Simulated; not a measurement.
# Run report: AlSiNH5F, nudged elastic band (part 2 of 2)

The same run, continued: AlSiNH5F; RHF/def2-SVP. The run did not end well. One setting was made poor on purpose. It belongs to a series of runs on one base structure; here: band between the two ends.

Geometry of the input (Å):
```
N  0.6681  1.7577  -0.9813
Al 0.9667  0.1176  -0.1594
F  2.6301  -0.4740  -0.0206
Si -0.7441  -1.1636  0.6693
H  0.1020  2.3744  -0.3140
H  -0.0367  1.6309  -1.7850
H  -1.7082  -1.5018  -0.4245
H  -0.2536  -2.3969  1.2568
H  -1.5357  -0.3906  1.7415
```

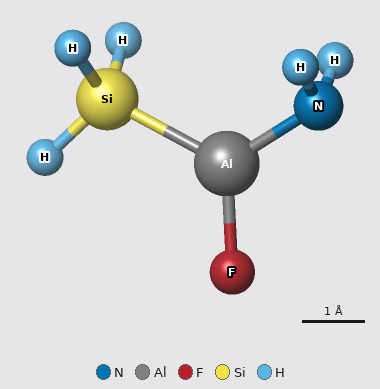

*The structure as given in the input (ball-and-stick view, seen at a tilt). Sticks mark near contacts.*

```
Unfinished report: {"positions_ang":[[0.6646000336508817,1.7484199199842276,-1.0140515734732716],[0.9588348526598895,0.11893419229303356,-0.1889865654269731],[2.598790932744287,-0.5113627321882092,-0.14931827417498275],[-0.746305939595138,-1.155698914900103,0.7546112478560351],[0.03933340645583719,2.343891318344397,-0.3987847403476523],[0.06582845200736964,1.630761160743002,-1.885528656726611],[-1.733861938061067,-1.4988098843281121,-0.31471786953216024],[-0.2726490359686645,-2.389462327265188,1.3682355339078327],[-1.4859707638933954,-0.33297273268304606,1.811340897917783]],"unchecked":["starts","cluster_reference","orbital_swaps","neighbouring_geometries","increment"],"mean_field":{"relativity":"none","state":{"energy":{"ev":-18706.10547553944,"hartree":-687.4366967723828},"converged":true,"gradient_ev":0.00006110941922926757,"stability":{"kind":"minimum","curvature_ev":34.82808683193499},"curvature_floor_ev":0.00030000000000000003,"spin_squared":-3.552713678800501e-15},"others":[],"fillings":{"estimated":0,"unestimated":0,"tried":0,"untried":0,"excluded_magnetic_sites":0},"n_dropped_functions":0,"n_trapped_functions":0,"passes":{"evaluations":4,"products":27},"factors":{"origin":"Cholesky decomposition","count":911,"bound_ev":0.00038881630940236283},"gradient_stop_ev":0.00009,"reference_kind":"stationary","symmetry":{"irreps":["A"],"axes":[[0.9995073563794012,-0.013577897361122249,-0.02829638221948582],[0.01278274492052283,0.9995235291965627,-0.02809476845863938],[0.028664367702031235,0.02771922231410073,0.99920468310479]],"occupied":[{"A":24},{"A":24}]},"held":{"pivots":911,"left_out":0,"joined":0},"density_repulsion":{"missed_ev":0.000015988107363545216,"excess_ev":6.7468556036547e-8,"most_excess_ev":0.0001296,"are_drawn_again":false,"n_first_factors":911,"energy_change_ev":0.0,"n_dropped_ends":0}},"factors":{"origin":"Cholesky decomposition","count":911,"bound_ev":0.00038881630940236283},"n_frozen":0,"n_occupied":[24,24],"n_virtual":[65,65],"reference":{"ev":-18706.10547553944,"hartree":-687.4366967723828},"total":{"ev":-18706.10547553944,"hartree":-687.4366967723828},"forces_ev_per_angstrom":[[-2.6865818535220534,-0.20212377002696755,0.00043048980990281955],[3.314167666889033,0.7896713792603167,-1.0012451722223168],[-2.3579399853242924,0.9358109332971879,-0.09045473659121651],[-1.547969206225629,-0.1131083235447643,0.81780480827643],[1.354392672393503,-0.9268871343698047,-1.1761476044732107],[1.4486361961914147,0.342295908161517,1.5818899771412651],[0.0487217700084826,0.025612040958998657,0.11586266276764394],[0.10802806311498986,-0.4570122287209803,0.24669125997579128],[0.3185446764752289,-0.3942588050154299,-0.4948316846822357]],"charge_distribution":{"dipole_moment_e_ang":[-0.6339258027652589,0.10801368121359901,-0.00018604155849615453],"mulliken_charges_e":[-0.6082349089103776,1.1156390670008474,-0.5625841360361914,0.13910127604115985,0.13781629136945217,0.14182539480261092,-0.12663648385378323,-0.11125504110149143,-0.12567145931222967],"lowdin_charges_e":[-0.11418245180532782,0.29358125424450066,-0.21665036351516775,0.219670188784308,0.02396270166872272,0.030143766336470312,-0.07854182306118429,-0.07986208339810652,-0.07812118925420619]},"n_threads":1,"memory_gib":1.7045454550534487,"seconds":{"hamiltonian":1.037535565,"orbitals":0.0,"second_order":0.0,"solver_start":0.0,"cycles":0.0,"cycle":0.0,"perturbative":0.0,"full_ci_increment":0.0,"forces":0.0}}
this run last wrote the band of iteration 60 to [file]
Error: NEB band did not converge after 60 iterations: max|band force component| = 3.34e0 eV/Å (threshold 3.0e-2); raise `neb.max_iterations` in a new run, which can start from the last band evaluated (`neb.initial_path`, with `crystal.atoms` and `neb.final_atoms` set to its first and last images), add images, or start from endpoints closer to local minima. Where this run's directory can be resumed (`checkpoint.write`), a resume goes on for up to `neb.max_iterations` more; to start a new run from the last band, take its images' positions from the `neb_iteration` event of iteration 60 (`data.images[].positions_ang`), in the event stream of the run that computed that iteration (not this run's, if it was resumed behind it). With `checkpoint.write`, `steps/00-neb/state/checkpoint.json` in the run directory holds the last saved band, under `neb.evaluated.images[].positions_ang` (a band under a hybrid functional on support functions is neither saved nor resumed: `neb.initial_path` says where its path is): check the last entry of `neb.iterations` there, which is earlier than 60 if that iteration was not saved or its write failed. If the band's step has no `state` directory and holds `state.next`, a write was cut short, and the file is under `state.next` instead (behind a loss of power it can be under `state.prev`)
this run wrote the band of iteration 60 to [file] as well, whether or not its events were kept: a new run's `neb.initial_path` can list its `images[].positions_ang`
a run's events are kept only if it was started with --events-out <file>, and are in that file
```

**The last band as extended XYZ (Å, eV, eV/Å)**
```
9
Properties=species:S:1:pos:R:3:forces:R:3 image=0 energy=-18705.89899
N     0.6681    1.7577   -0.9813   -3.1164  -0.1118   0.2049
Al    0.9667    0.1176   -0.1594    3.8701   1.2430  -1.0289
F     2.6301   -0.4740   -0.0206   -2.6218   0.9681  -0.2374
Si   -0.7441   -1.1636    0.6693   -2.0907  -0.3833   1.0219
H     0.1020    2.3744   -0.3140    1.4467  -1.1187  -1.4364
H    -0.0367    1.6309   -1.7850    1.8561   0.3728   1.6750
H    -1.7082   -1.5018   -0.4245    0.0883   0.0460   0.1136
H    -0.2536   -2.3969    1.2568    0.1084  -0.6002   0.3054
H    -1.5357   -0.3906    1.7415    0.4594  -0.4161  -0.6181
9
Properties=species:S:1:pos:R:3:forces:R:3 image=1 energy=-18706.10548
N     0.6646    1.7484   -1.0141   -2.6866  -0.2021   0.0004
Al    0.9588    0.1189   -0.1890    3.3142   0.7897  -1.0012
F     2.5988   -0.5114   -0.1493   -2.3579   0.9358  -0.0905
Si   -0.7463   -1.1557    0.7546   -1.5480  -0.1131   0.8178
H     0.0393    2.3439   -0.3988    1.3544  -0.9269  -1.1761
H     0.0658    1.6308   -1.8855    1.4486   0.3423   1.5819
H    -1.7339   -1.4988   -0.3147    0.0487   0.0256   0.1159
H    -0.2726   -2.3895    1.3682    0.1080  -0.4570   0.2467
H    -1.4860   -0.3330    1.8113    0.3185  -0.3943  -0.4948
9
Properties=species:S:1:pos:R:3:forces:R:3 image=2 energy=-18706.79782
N     0.4926    1.6370   -1.0228   -0.0716  -0.0907   0.0625
Al    0.9545    0.1121   -0.2540    0.0216  -0.0064   0.0024
F     2.4873   -0.4972   -0.4186   -0.0400   0.0319  -0.1192
Si   -0.7697   -1.1743    0.9075    0.0403   0.0320   0.0076
H    -0.1183    2.2889   -0.5667   -0.0997  -0.0014  -0.0952
H     0.5503    1.8602   -1.9965    0.2674   0.1798  -0.0363
H    -1.7746   -1.5287   -0.1347   -0.0355  -0.0460   0.0875
H    -0.2845   -2.4193    1.5462   -0.0392  -0.0326   0.0595
H    -1.4490   -0.3249    1.9223   -0.0432  -0.0665   0.0311
9
Properties=species:S:1:pos:R:3:forces:R:3 image=3 energy=-18707.01309
N     0.4621    1.6134   -1.0970   -0.0068  -0.0045  -0.0026
Al    0.8676    0.0730   -0.3478   -0.0023  -0.0188  -0.0024
F     2.3687   -0.5579   -0.6621   -0.0115   0.0006  -0.0401
Si   -0.7773   -1.1634    0.9981    0.0214   0.0324  -0.0224
H    -0.3354    2.1691   -0.8533   -0.0500  -0.0199  -0.0551
H     0.9689    2.0596   -1.8372    0.0969   0.0586   0.0456
H    -1.8672   -1.6025    0.0847   -0.0295  -0.0299   0.0507
H    -0.2170   -2.3614    1.6702    0.0005   0.0085   0.0098
H    -1.3819   -0.2762    2.0272   -0.0188  -0.0270   0.0165
9
Properties=species:S:1:pos:R:3:forces:R:3 image=4 energy=-18707.03896
N     0.4352    1.5613   -1.2351    0.0013  -0.0030  -0.0029
Al    0.8238    0.0847   -0.3598    0.0003   0.0057   0.0056
F     2.3781   -0.4719   -0.5247   -0.0016  -0.0007  -0.0010
Si   -0.7788   -1.1369    1.0588    0.0028  -0.0005  -0.0033
H    -0.4545    2.0222   -1.2373   -0.0009  -0.0003  -0.0026
H     1.0805    2.0682   -1.8117    0.0007   0.0018   0.0011
H    -2.0531   -1.3703    0.3282   -0.0009  -0.0002   0.0025
H    -0.2393   -2.4523    1.4851   -0.0026  -0.0015  -0.0002
H    -1.1034   -0.3512    2.2794    0.0009  -0.0011   0.0007
9
Properties=species:S:1:pos:R:3:forces:R:3 image=5 energy=-18707.04206
N     0.3980    1.4754   -1.3643    0.0183   0.0053   0.0034
Al    0.8223    0.1192   -0.3262   -0.0142  -0.0091  -0.0260
F     2.4193   -0.3310   -0.3419   -0.0046   0.0072   0.0174
Si   -0.7639   -1.0949    1.1159   -0.0176  -0.0230   0.0375
H    -0.5197    1.8555   -1.4957   -0.0031  -0.0016   0.0142
H     1.0595    1.9880   -1.9174   -0.0105  -0.0040  -0.0145
H    -2.1472   -1.0502    0.5725    0.0108   0.0231  -0.0273
H    -0.3783   -2.5208    1.2668    0.0121  -0.0039  -0.0085
H    -0.8014   -0.4876    2.4730    0.0087   0.0060   0.0038
9
Properties=species:S:1:pos:R:3:forces:R:3 image=6 energy=-18707.00369
N     0.4031    1.5174   -1.3293    0.0149  -0.0148  -0.0089
Al    0.7498    0.0296   -0.4518    0.0067  -0.0139  -0.0092
F     2.2646   -0.6074   -0.6823    0.0383   0.0366   0.0403
Si   -0.7488   -1.0803    1.1583    0.0155   0.0212  -0.0274
H    -0.4988    1.9087   -1.5181   -0.0416   0.0464   0.1148
H     1.1098    2.0909   -1.7503    0.0130  -0.0517  -0.1112
H    -2.1151   -1.2876    0.6109   -0.0032   0.0026  -0.0019
H    -0.2042   -2.3960    1.5779   -0.0194  -0.0016  -0.0029
H    -0.8719   -0.2216    2.3675   -0.0242  -0.0248   0.0063
9
Properties=species:S:1:pos:R:3:forces:R:3 image=7 energy=-18706.78841
N     0.3428    1.5401   -1.3093    0.1125  -0.0371  -0.0539
Al    0.6782   -0.0095   -0.5166    0.0524   0.0060  -0.0289
F     2.1025   -0.7785   -0.8872    0.0469   0.0348   0.0847
Si   -0.7057   -1.0347    1.2318   -0.0238  -0.0155   0.0030
H    -0.3828    1.7059   -1.9794   -0.1809   0.0950   0.1250
H     1.0472    2.2466   -1.4160    0.0518  -0.0200  -0.1322
H    -2.1067   -1.2438    0.7825   -0.0205  -0.0098   0.0056
H    -0.1456   -2.3396    1.6607   -0.0279  -0.0299   0.0164
H    -0.7414   -0.1328    2.4164   -0.0104  -0.0235  -0.0198
9
Properties=species:S:1:pos:R:3:forces:R:3 image=8 energy=-18706.00582
N     0.2524    1.7567   -0.9475    3.1932   0.8217  -0.5854
Al    0.6959    0.1395   -0.1458    3.2876   1.4744  -1.0444
F     2.4009   -0.3330   -0.0700   -2.4901   0.7310  -0.1366
Si   -0.8888   -1.2621    0.7369   -2.1423  -0.3942   1.0260
H     0.6740    1.7753   -1.9314   -1.1516   0.0284   1.9947
H     0.8049    2.5516   -0.4767   -1.5076  -1.7177  -1.0295
H    -1.8656   -1.6647   -0.3234    0.1165   0.0361   0.1213
H    -0.2914   -2.4592    1.2997    0.1997  -0.5810   0.2888
H    -1.6938   -0.5503    1.8410    0.4945  -0.3988  -0.6350
```

**Outcome**

```tsv
quantity	value
outcome	not converged
highest image above the start (band not converged)	−0.206 eV
highest image above the end	−0.100 eV
hardware	1 thread of Intel Xeon (Sapphire Rapids), 10 GiB of memory available, shared host
wall time	7.4 min
peak memory	0.27 GiB
```

**What went wrong**

The run did not converge: “NEB band did not converge after 60 iterations: max|band force component| = 3.34e0 eV/Å (threshold 3.0e-2); raise `neb.max_iterations` in a new run, which can start from the last band evaluated (`neb.initial_path`, with `crystal.atoms` and `neb.final_atoms` set to its first and last images), add images, or start from endpoints closer to local minima …” Its last values aren't those of a finished run. A deliberately poor setting: ends not relaxed.
